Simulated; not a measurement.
# Short-range order in 85GeO₂–15Li₂O (mol %) glass

An 85GeO₂–15Li₂O (mol %) glass at 4.03 g/cm³. 78 atoms were melted at 4000 K with the pair potential of Pedone and co-workers (2006) and cooled to 300 K at 100 K/ps. After that cell and atoms were relaxed with PBEsol, which took the density from 3.75 to 4.03 g/cm³. g(r) compares the number of pairs at each distance with that of a uniform spread of atoms, here smoothed by 0.07 Å.

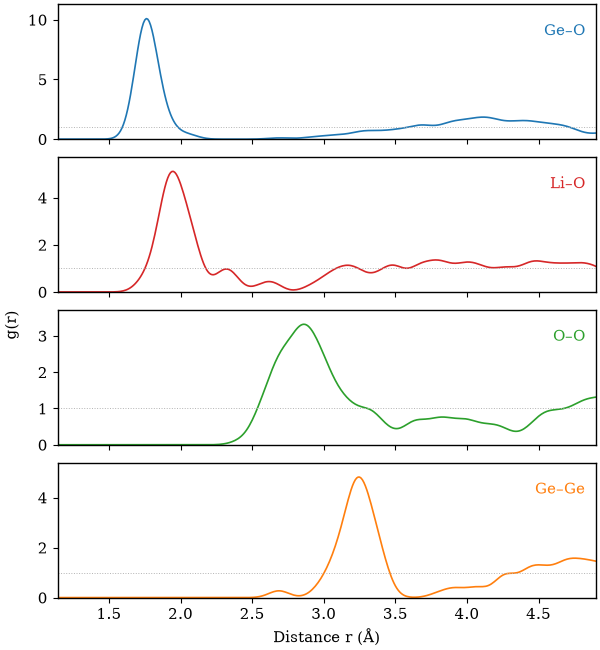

The Ge–O bonds average 1.79 Å, with a spread of 0.08 Å, and no Ge–O pair lies between 2.08 and 2.65 Å, so neighbours can be counted without a choice of cutoff: 4.27 for each Ge atom on average. The Li–O bonds average 2.07 Å, with a spread of 0.22 Å. Any cutoff between 2.66 and 2.89 Å counts the same neighbours: 4.38 for each Li atom on average. Beyond 4.9 Å, half the width of the box, the cell's own copies would show.

Unless a measurement is named, the values are calculated.

Cost of the run (cell relaxation, PBEsol, Li4Ge11O24, 78 atoms, k-mesh 1×1×1, cutoff 420 eV): 3.1 min of wall time on 4 threads of Intel Xeon Platinum 8488C (Sapphire Rapids), shared host.
